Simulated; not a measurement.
**C4H12N2S2W: one change and its effect**

System: C4H12N2S2W (WS2(NMe2)2), charge +1, multiplicity 2.
Method of run 1: UKS PBE0-D4/def2-TZVP.

The geometry comes from this level: PBE-D4/def2-SVP. Text and figures count atoms from 1; the logs count them from 0 in places.

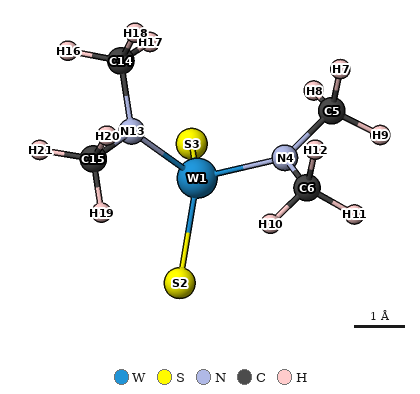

**Figure 1.** The input geometry (ball-and-stick view, seen at an oblique angle; atoms are numbered from 1 in the order of the input). Sticks mark near contacts.

## Input file, run 1
```yaml
crystal:
  periodic: [false, false, false]
  atoms:
    - {symbol: W, position_ang: [1.096461, 0.005929, 0.769827]}
    - {symbol: S, position_ang: [1.027427, 0.043405, 2.935815]}
    - {symbol: S, position_ang: [3.117695, -0.016891, -0.009591]}
    - {symbol: N, position_ang: [0.175092, 1.587427, 0.075957]}
    - {symbol: C, position_ang: [0.575137, 2.394752, -1.068597]}
    - {symbol: C, position_ang: [-1.092882, 2.010274, 0.659303]}
    - {symbol: H, position_ang: [-0.176586, 2.328440, -1.890352]}
    - {symbol: H, position_ang: [1.553783, 2.061317, -1.458040]}
    - {symbol: H, position_ang: [0.657846, 3.468147, -0.777085]}
    - {symbol: H, position_ang: [-1.355663, 1.384420, 1.533967]}
    - {symbol: H, position_ang: [-1.031706, 3.068778, 1.005030]}
    - {symbol: H, position_ang: [-1.921016, 1.939809, -0.084459]}
    - {symbol: N, position_ang: [0.147044, -1.587618, 0.144433]}
    - {symbol: C, position_ang: [0.304621, -2.053324, -1.228828]}
    - {symbol: C, position_ang: [-0.832380, -2.358095, 0.899150]}
    - {symbol: H, position_ang: [0.627853, -3.120487, -1.245083]}
    - {symbol: H, position_ang: [1.070288, -1.459020, -1.763358]}
    - {symbol: H, position_ang: [-0.655354, -1.978147, -1.791705]}
    - {symbol: H, position_ang: [-0.891279, -1.999179, 1.942508]}
    - {symbol: H, position_ang: [-1.845847, -2.282826, 0.438757]}
    - {symbol: H, position_ang: [-0.550523, -3.437109, 0.912349]}
basis:
  gaussian: {orbitals: def2-TZVP}
total_charge: 1
magnetization: {spin_polarized: true, initial_magnetization: 1}
hamiltonian: {xc: pbe0, dispersion: d4}
scf: {omitted_lower_state_checks: [starts]}
output: {orbitals: {seedname: orbitals}}
```

Launched with:
```bash
dft run in.yaml --threads 2 --pin off --events-out ev --progress --plain --max-ram 20480MiB --backend cuda --devices 0, --max-vram 18GiB
```

Hardware: 2 CPU threads, shared host.

## Output (run 1)
```
Functional definition: PBE0
  parameter a = 0.25
  parameter kappa = 0.804
  parameter beta = 0.06672455060314922
  exchange = (1 - a)*pbe_x(kappa = kappa, mu = beta*pi^2/3) + a*exact_x
  correlation = pbe_c(beta = beta)
these checks for a lower state are left out or cut short: starts
2500 factors; their error is unknown
mean field evaluation 1: about -30775.9217 eV, gradient 7.6e1 eV
mean field evaluation 2: about -30587.5565 eV, gradient 2.0e2 eV
mean field evaluation 4: about -30793.5573 eV, gradient 4.7e1 eV
mean field evaluation 8: about -30803.2993 eV, gradient 2.5e0 eV
mean field evaluation 16: about -30803.4352 eV, gradient 1.1e-1 eV
mean field evaluation 32: about -30803.4735 eV, gradient 8.5e-5 eV
mean field -30803.47348482 eV, -1132.0067712228 hartree, gradient 8.6e-6 eV, S^2 0.816761; 0 other end points of the search recorded, 0 dependent functions left out
reference -30803.47352503 eV, -1132.0067727007 hartree; 48, 47 occupied and 324, 325 virtual orbitals, 2500 factors
Total energy: -30804.06533896 eV, -1132.0285214613 hartree
Checks for a lower state left out: starts
```

Run 2 used a changed input.

## The two runs side by side

| quantity | run 1 | run 2 |
| --- | --- | --- |
| outcome | converged | converged |
| total energy (hartree) | −1132.028521 | −1132.357055 |
| HOMO (eV) | −11.11 | 0.50 |
| LUMO (eV) | −9.26 | 3.20 |
| ⟨S²⟩ | 0.817 | 0.757 |
| basis functions | 372 | 372 |
| wall time (shared host) | 13 s | 4.3 s |

Which change of the input explains these differences?

The change (lines with − go, lines with + come):
```diff
-total_charge: 1
+total_charge: -1
```

The total energies belong to different systems, so their difference says nothing on which is more stable or more accurate. The HOMO goes from −11.11 to 0.50 eV. The LUMO goes from −9.26 to 3.20 eV.

## Output (run 2)
```
Functional definition: PBE0
  parameter a = 0.25
  parameter kappa = 0.804
  parameter beta = 0.06672455060314922
  exchange = (1 - a)*pbe_x(kappa = kappa, mu = beta*pi^2/3) + a*exact_x
  correlation = pbe_c(beta = beta)
these checks for a lower state are left out or cut short: starts
2500 factors; their error is unknown
mean field evaluation 1: about -30801.1261 eV, gradient 5.0e1 eV
mean field evaluation 2: about -30770.9013 eV, gradient 1.0e2 eV
mean field evaluation 4: about -30811.6291 eV, gradient 1.2e1 eV
mean field evaluation 8: about -30812.2949 eV, gradient 2.1e-1 eV
mean field evaluation 16: about -30812.3349 eV, gradient 2.1e-3 eV
mean field -30812.33485029 eV, -1132.3324203975 hartree, gradient 2.6e-5 eV, S^2 0.756856; 0 other end points of the search recorded, 0 dependent functions left out
reference -30812.33489516 eV, -1132.3324220465 hartree; 49, 48 occupied and 323, 324 virtual orbitals, 2500 factors
Total energy: -30813.00518339 eV, -1132.3570546845 hartree
Checks for a lower state left out: starts
```

For run 2: The highest filled orbital lies above zero: either the extra electron isn't bound at this level, or the self-interaction error of the functional lifts the level.

Hardware used for the timed runs behind this: one NVIDIA H100 GPU, with 2 threads of AMD EPYC 7R13. The machines and some GPUs were shared with other jobs. The program was a development build.
